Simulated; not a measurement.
AlH6O3P

```xyz
11

Al   -0.0283   -0.3180    0.2192
O     1.3651   -0.3410   -1.2063
O     0.6929   -0.9462    1.6269
O    -0.9466   -1.4195   -0.7327
H     1.5661    0.4678   -1.6613
P    -0.5785    1.9895    0.1191
H     1.0745   -0.9923   -1.8386
H     0.9815   -0.5271    2.4164
H    -1.5686   -2.0546   -0.4246
H    -1.9784    1.8551   -0.0197
H    -0.5796    2.2863    1.5015
```

The calculation used RHF/def2-SVP.

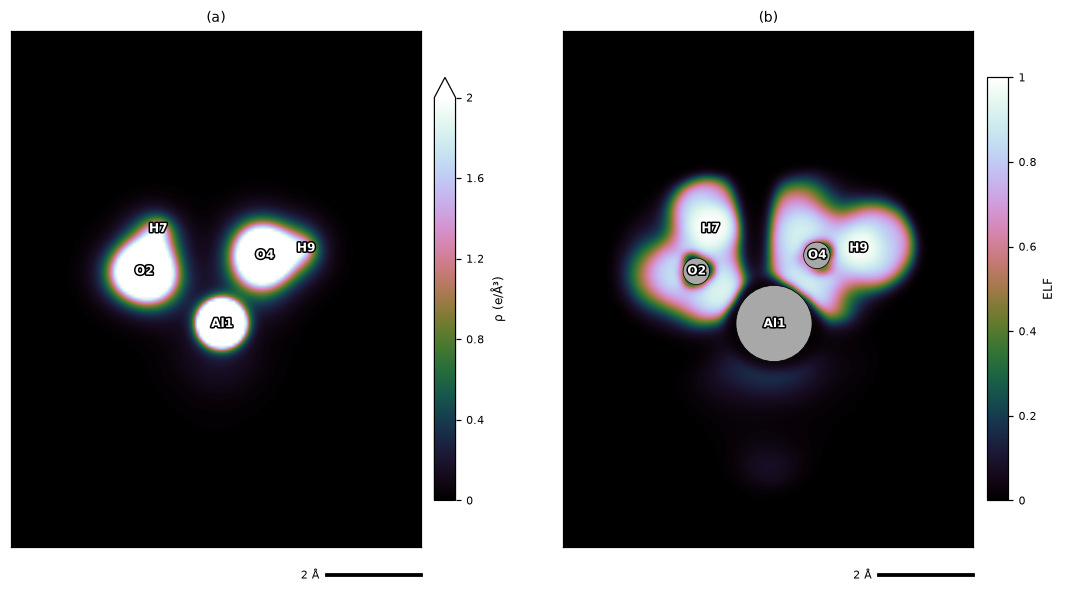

Figure 1. (a) electron density; (b) electron localisation function on the plane of atoms Al1, O2 and H7. Grey discs cover the atomic cores in the ELF map.

Read the bonding off the picture.

- The plane passes through Al, O and H nuclei.
- Al–O (1.72 Å): the density is about 0.81 e/Å³ at the midpoint; the ELF peaks at about 0.90 in the valence shell of O, 0.6 Å from its nucleus, and is about 0.45 at the midpoint.
- O–H (0.95 Å): the density is about 3.9 e/Å³ at the midpoint; the ELF climbs to about 1 towards the hydrogen, as it does in any bond to H; a covalent bond by its length.
- The ELF also peaks beside O4, away from the bonds: lone-pair regions.

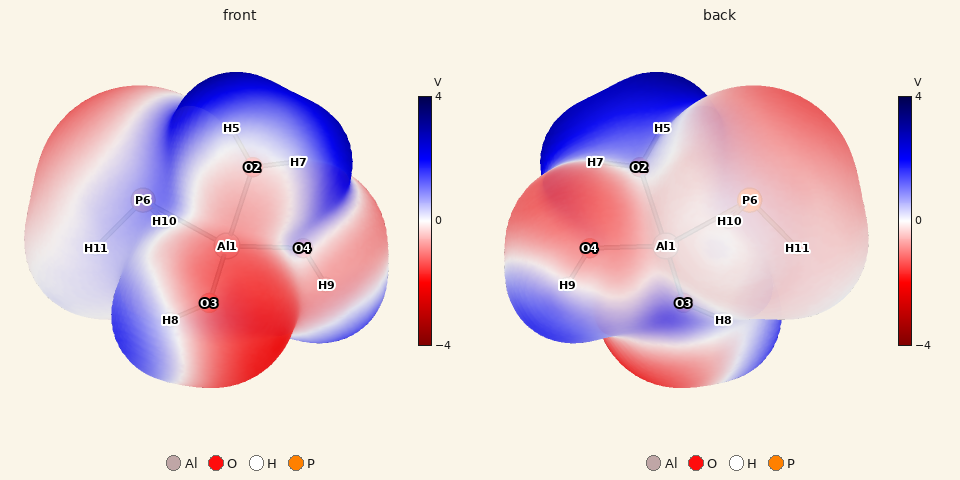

Figure 2. The molecular electrostatic potential painted on the density surface at 0.001 e/bohr³, seen from the front and from behind; red is negative and blue positive.

Which sites attract a positive test charge, and which a negative one?

A positive charge is drawn to the negative regions and a negative charge to the positive ones. The most negative region (about −1.9 V, or −44 kcal/mol for a unit charge) lies over O3, the most positive (about +3.0 V, or +69 kcal/mol for a unit charge) over H5. O3 is a likely acceptor of a hydrogen bond.

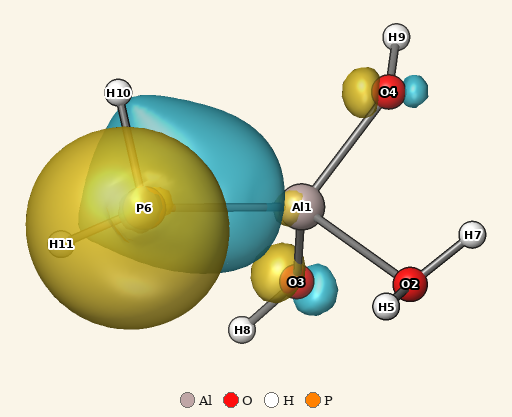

Figure 3. The HOMO at ±0.15 Å⁻³ᐟ² (yellow and cyan are the two phases), seen from one side.

Describe this orbital and give its energy.

It lies mainly on P6 (about 75 %) and Al1 (about 10 %); largely a lone pair of P6. Its energy is −8.81 eV.

The run behind this (11 atoms in its input) took 26 s of wall time on 2 threads of Arm Neoverse V1, with a peak memory of 0.21 GiB. The command was `dft run input.yaml --threads 2 --pin off --max-ram 3072MiB --backend cpu --events-out ev --progress --plain --runs-dir out`. The host was shared, so the time is rough. The program was a development build.
